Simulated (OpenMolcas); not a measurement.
Single-point calculation of AuF

System: AuF.
Method: HF/ANO-R0, RHF, sfX2C (OpenMolcas 26.06).

The geometry comes from this level: PBE0-D4/def2-TZVP.

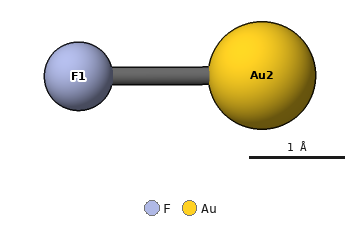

The input geometry (ball-and-stick view, seen on its broad side; atoms are numbered from 1 in the order of the input). Sticks mark near contacts. Bond lengths as drawn: Au–F 1.94 Å.

### Results in brief

| quantity | value |
| --- | --- |
| outcome | converged |
| total energy | −19108.371859 hartree |
| basis functions | 45 |
| HOMO | −9.12 eV |
| LUMO | 3.02 eV |
| dipole moment | 2.11 debye |
| hardware | 1 thread of Arm Neoverse V2, 24 GiB of memory available, shared host |
| wall time | 6.3 s |
| peak memory | 0.42 GiB |

### Input file
```
>>> EXPORT MOLCAS_PRINT=2

&GATEWAY
  Coord
  2
  angstrom
  F        0.839700      -0.327100       0.415300
  Au      -0.810300       0.267000      -0.411300
  Basis=ANO-R0
  Group=NoSym

&SEWARD

&SCF
  PrOrbitals=0
```

Launched with:
```bash
export MOLCAS_MEM=1860
pymolcas step1.input > step1.log
```

### What the program printed
```
--- Start Module: gateway ---

                                              &GATEWAY

                       available to each process: 1.9 GB of memory, 1 thread

++    Symmetry information:
      ---------------------

                    Character Table for C1

                             E
                    a        1  x, y, xy, Rz, z, xz, Ry, yz, Rx, I
--

++    Basis set information:
      ----------------------

      Basis set label: F.ANO-R...2S1P.

      Electronic valence basis set:
      ------------------
      Associated Effective Charge   9.000000 au
      Associated Actual Charge      9.000000 au
      Nuclear Model: Finite nucleus - Gaussian distribution
        Gaussian exponent, Xi/bohr**(-2):  5.35469E+08

      Shell  nPrim  nBasis  Cartesian Spherical Contaminant
         s      13       2        X
         p       8       1        X

      Basis set label: AU.ANO-R...6S4P3D1F.

      Electronic valence basis set:
      ------------------
      Associated Effective Charge  79.000000 au
      Associated Actual Charge     79.000000 au
      Nuclear Model: Finite nucleus - Gaussian distribution
        Gaussian exponent, Xi/bohr**(-2):  1.42230E+08

      Shell  nPrim  nBasis  Cartesian Spherical Contaminant
         s      26       6        X
         p      20       4        X
         d      15       3                 X
         f      10       1                 X
--

++    Molecular structure info:
      -------------------------

                    ************************************************
                    **** Cartesian Coordinates / bohr, angstrom ****
                    ************************************************

     Center  Label                x              y              z                     x              y              z
        1      F1               1.586803      -0.618129       0.784803              0.839700      -0.327100       0.415300
        2      AU2             -1.531245       0.504557      -0.777244             -0.810300       0.267000      -0.411300
--

            Nuclear Potential Energy            194.06651593 au

--- Stop Module: gateway /rc=_RC_ALL_IS_WELL_ ---

--- Start Module: seward ---

                                              &SEWARD

                       available to each process: 1.9 GB of memory, 1 thread

               SEWARD will generate:
                  Multipole Moment integrals up to order  2
                  Kinetic Energy integrals
                  Nuclear Attraction integrals (finite nuclei - Gaussian type)
                  One-Electron Hamiltonian integrals
                  Velocity integrals
                  Relativistic X2C integrals
                  Orbital angular momentum around ( -1.2570   0.4058  -0.6398 )
                  Velocity quadrupole around ( -1.2570   0.4058  -0.6398 )
                  Atomic mean-field integrals
                  Two-Electron Repulsion integrals

                   Integrals are discarded if absolute value <: 1.00E-14
                   Integral cutoff threshold is set to       <: 1.00E-16

            Nuclear Potential Energy            194.06651593 au

      Basis set specifications :
      Symmetry species         a
      Basis functions           45

--- Stop Module: seward /rc=_RC_ALL_IS_WELL_ ---
--- Module seward spent 5 seconds ---

--- Start Module: scf ---

                                                &SCF

                       available to each process: 1.9 GB of memory, 1 thread

++    Input section:
      --------------

      Header of the integral files:

      Cartesian coordinates in angstrom:
      -----------------------------------------------------
      No.  Label        X            Y            Z
      -----------------------------------------------------
       1   F1         0.83970000  -0.32710000   0.41530000
       2   AU2       -0.81030000   0.26700000  -0.41130000
      -----------------------------------------------------
      Nuclear repulsion energy =  194.06651593
--

++    Orbital specifications:
      -----------------------

      Symmetry species               1
                                     a
      Frozen orbitals                0
      Occupied orbitals             44
      Secondary orbitals             1
      Deleted orbitals               0
      Total number of orbitals      45
      Number of basis functions     45
--

      Molecular charge                           0.000

++    Optimization specifications:
      ----------------------------

      SCF Algorithm: Conventional
      Minimized density differences are used
      Number of density matrices in core                 5
      Maximum number of NDDO SCF iterations            400
      Maximum number of HF SCF iterations              400
      Threshold for SCF energy change             1.00E-09
      Threshold for density matrix                1.00E-04
      Threshold for Fock matrix                   1.50E-04
      Threshold for linear dependence             1.00E-09
      Threshold at which DIIS is turned on        1.50E-01
      Maximum depth in the DIIS procedure                5
      Maximum depth in the BFGS Hessian update          30
      Threshold at which QNR/C2DIIS is turned on  7.50E-02
      Threshold for Norm(delta) (QNR/C2DIIS)      1.00E-03
      All orbitals punched on: SCFORB
--

      Input vectors read from INPORB
      Orbital file label: *Guess orbitals

++ Convergence information
                                   SCF        iterations: Energy and convergence statistics

Iter     Tot. SCF        One-elec.       Two-elec.     Energy      Max Dij or  Max Fij      DNorm      TNorm      AccCon     Time
         Energy          Energy          Energy        Change      Delta Norm                                                in Sec.

 The total and one-electron energies are shifted by a value of     19000. a.u.

   1  -108.138618453 -7604.177076607  7301.971942221   0.00E+00    9.45E-01*   1.18E-01*    1.33E+01   1.30E+03   None         0.
   2  -108.343850003 -7604.839845894  7302.429479957  -2.05E-01*   2.78E-01*   6.00E-02*    2.32E+00   1.30E+03   EDIIS        0.
   3  -108.368085767 -7600.589006519  7298.154404818  -2.42E-02*   1.01E-01*   2.31E-02*    5.27E-01   1.30E+03   EDIIS        0.
   4  -108.371054802 -7599.678551071  7297.240980335  -2.97E-03*   4.09E-02*   1.41E-02*    1.28E-01   1.30E+03   c2DIIS       0.
   5  -108.371762957 -7598.537715469  7296.099436578  -7.08E-04*   8.23E-03*   3.66E-03*    1.23E-02   1.30E+03   QNRc2DIIS    0.
   6  -108.371838825 -7598.391530446  7295.953175688  -7.59E-05*   5.27E-03*   1.49E-03*    1.89E-03   1.30E+03   QNRc2DIIS    0.
   7  -108.371858144 -7598.186263782  7295.747889704  -1.93E-05*   8.19E-04    3.45E-04*    1.62E-04   1.30E+03   QNRc2DIIS    0.
   8  -108.371858668 -7598.148949394  7295.710574793  -5.24E-07*   7.58E-06    1.63E-06     1.48E-05   1.30E+03   QNRc2DIIS    0.
   9  -108.371858668 -7598.149247561  7295.710872959  -5.09E-11    7.39E-07    1.73E-07     3.93E-03   1.30E+03   QNRc2DIIS    0.

       Convergence after   9 Iterations
--

 *****************************************************************************************************************************
 *                                             SCF/KS-DFT Program, Final results                                             *
 *                                                       Final Results                                                       *
 *****************************************************************************************************************************

::    Total SCF energy                             -19108.3718586682
      One-electron energy                          -26598.1492475613
      Two-electron energy                            7295.7108729594
      Nuclear repulsion energy                        194.0665159337
      Kinetic energy (interpolated)                 28050.3558822357
      Virial theorem                                    0.6812167353
      Total spin, S(S+1)                                0.0000000000
      Total spin, S                                     0.0000000000
      Max non-diagonal density matrix element           0.0000010906
      Max non-diagonal Fock matrix element              0.0000001440

      No orbitals printed

++    Molecular charges:
      ------------------

      Mulliken charges per centre
      ---------------------------

                F1      AU2
      Total    9.2023 78.7977

      N-E     -0.2023  0.2023

      Total electronic charge=   88.000000

      Total            charge=   -0.000000
--

++    Static properties:
      ------------------

      LoProp Charges per center

                   F1       AU2
      Nuclear      9.0000  79.0000
      Electronic  -9.1852 -78.8148

      Total       -0.1852   0.1852
--

++    Natural Bond Order analysis
      ---------------------------
      Based on LoProp computed density
      -------------------------------------------------------------------------------------
      Atom A       Atom B       Bond Order
      -------------------------------------------------------------------------------------
      NBO located      1.000 non-bonded electrons on atom F1
      NBO located      1.000 non-bonded electrons on atom F1
      NBO located      1.011 non-bonded electrons on atom AU2
      NBO located      1.007 non-bonded electrons on atom AU2
      NBO located      0.999 non-bonded electrons on atom AU2
      NBO located      0.999 non-bonded electrons on atom AU2
      NBO located      0.999 non-bonded electrons on atom AU2
      NBO located      1.000 non-bonded electrons on atom AU2
      NBO located      1.000 non-bonded electrons on atom AU2
      NBO located      1.000 non-bonded electrons on atom AU2
      NBO located      1.000 non-bonded electrons on atom AU2
      NBO located      1.000 non-bonded electrons on atom AU2
      NBO located      1.000 non-bonded electrons on atom AU2
      NBO located      1.000 non-bonded electrons on atom AU2
      NBO located      1.000 non-bonded electrons on atom AU2
      NBO located      1.000 non-bonded electrons on atom AU2
      NBO located      1.000 non-bonded electrons on atom AU2
      NBO located      1.000 non-bonded electrons on atom AU2
      NBO located      1.000 non-bonded electrons on atom AU2
      NBO located      1.000 non-bonded electrons on atom AU2
      NBO located      1.000 non-bonded electrons on atom AU2
      NBO located      1.000 non-bonded electrons on atom AU2
      NBO located      1.000 non-bonded electrons on atom AU2
      NBO located      1.000 non-bonded electrons on atom AU2
      NBO located      1.000 non-bonded electrons on atom AU2
      NBO located      1.000 non-bonded electrons on atom AU2
      NBO located      1.000 non-bonded electrons on atom AU2
      NBO located      1.000 non-bonded electrons on atom AU2
      NBO located      1.000 non-bonded electrons on atom AU2
      NBO located      1.000 non-bonded electrons on atom AU2
      NBO located      1.000 non-bonded electrons on atom AU2
      NBO located      1.000 non-bonded electrons on atom AU2
      NBO located      1.000 non-bonded electrons on atom AU2
      NBO located      1.000 non-bonded electrons on atom AU2
      NBO located      1.000 non-bonded electrons on atom AU2
      NBO located      1.000 non-bonded electrons on atom AU2
      NBO located      1.000 non-bonded electrons on atom AU2
      NBO located      1.000 non-bonded electrons on atom AU2
      The remaining    6.072 electrons are to be considered as diffuse
--

++    Molecular properties:
      ---------------------

      Charge (e):
                      =   -0.0000
      Dipole Moment (debye):
      Origin of the operator (angstrom)=   -0.6651    0.2147   -0.3386
                   X= -1.7974E+00               Y=  6.4718E-01               Z= -9.0046E-01           Total=  2.1120E+00
      Quadrupole Moment (debye*angstrom):
      Origin of the operator (angstrom)=   -0.6651    0.2147   -0.3386
                  XX= -3.0865E+01              XY= -8.8107E-02              XZ=  1.2259E-01              YY= -3.1078E+01
                  YZ= -4.4139E-02              ZZ= -3.1049E+01
      In traceless form (debye*angstrom)
                  XX=  1.9813E-01              XY= -1.3216E-01              XZ=  1.8388E-01              YY= -1.2133E-01
                  YZ= -6.6209E-02              ZZ= -7.6800E-02
--

--- Stop Module: scf /rc=_RC_ALL_IS_WELL_ ---

.##################.
.# Happy landing! #.
.##################.

    Timing: Wall=5.96 User=5.45 System=0.49
```

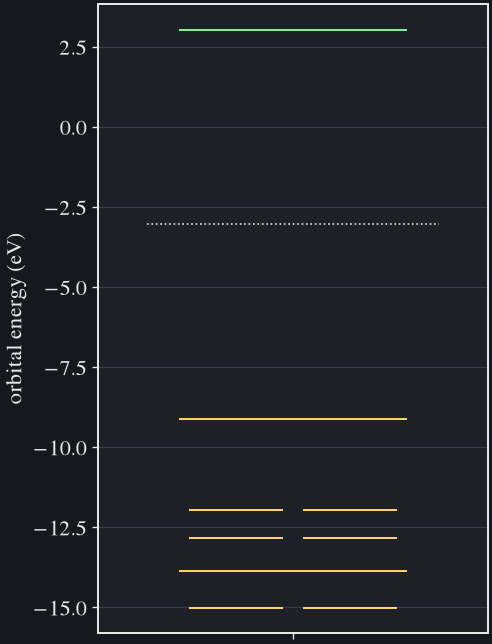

Orbital energies near the frontier; the dotted line parts filled from empty levels, and levels within 0.02 eV of each other stand side by side. Highest filled −9.12 eV, lowest empty 3.02 eV, 12.14 eV apart.

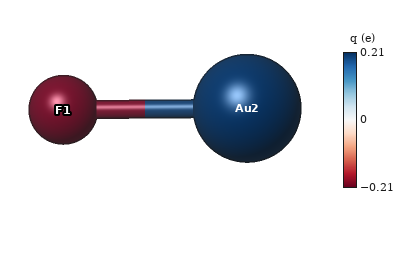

Mulliken charges, as the colour of each atom (ball-and-stick view, seen on its broad side; atoms are numbered from 1 in the order of the input). By element: F −0.20 and Au +0.20 e.
